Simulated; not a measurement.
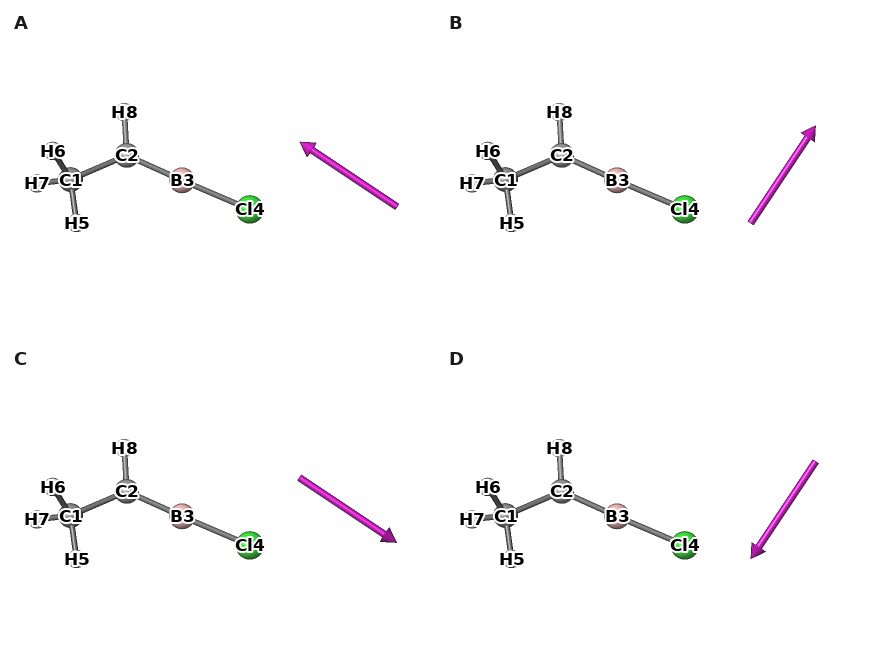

The same molecule four times, each with an arrow. The geometry was computed by an optimisation with PBE0-D4/def2-TZVP. No frequency run is at hand to confirm it as a minimum. Level of theory: RKS PBE0-D4/def2-TZVP.

Which arrow points along the dipole moment, from the negative to the positive end?

C. The dipole moment is 0.34 D; it points from the side of H6, H7 to the side of Cl4 (the outermost atoms at the two ends).

Run time: the PBE0-D4/def2-TZVP relaxation behind this (8 atoms in its input) took 27 s of wall time on 2 threads of Arm Neoverse V1. The host was shared with other jobs. The program was a development build.
